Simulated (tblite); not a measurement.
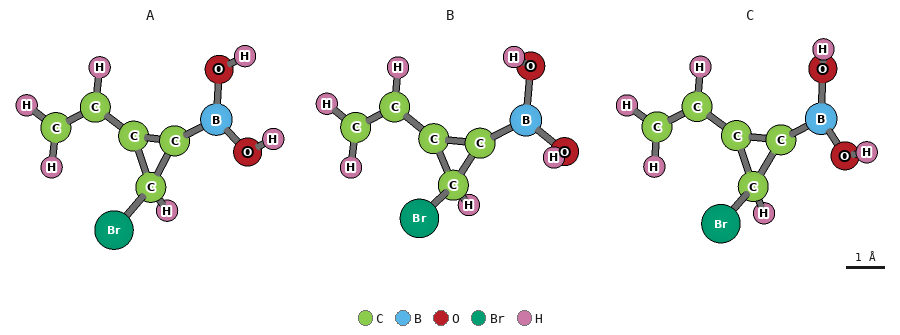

3 geometries from one relaxation of C5H6BBrO2, in shuffled order. Style: ball-and-stick. Shown from a free direction.

All numbers below come from tblite 0.8.0, GFN2-xTB geometry optimisation, gas phase. 

Question: Order the frames from highest to lowest energy.

Answer: B, C, A. They are steps 0, 16, 89, at +219.8 kJ/mol, +34.6 kJ/mol relative to the last. The atom that moves furthest after the best rigid fit is an H atom (0.84 Å). Largest moves by element: H 0.84 Å, O 0.50 Å, Br 0.44 Å, B 0.32 Å, C 0.16 Å. Some distances before and after: B–O 1.468 → 1.356 Å, C–C 1.436 → 1.328 Å, C–C 1.402 → 1.491 Å, C–C 1.390 → 1.473 Å. Bond angles that change, for instance: Br–C–H 123.2° → 108.3°, B–O–H 103.8° → 117.3°, B–O–H 104.8° → 118.1°. Among other motions, torsion angles change about B–O by about 90°, B–O by about 90°. After 89 geometry steps the energy has fallen by 219.8 kJ/mol.

Time and hardware: the GFN2-xTB geometry optimisation behind this (15 atoms in its input) took 1.1 s (wall time) on one thread of Arm Neoverse N1, with a peak memory of 0.18 GiB. The host was shared with other jobs, which can slow a run.
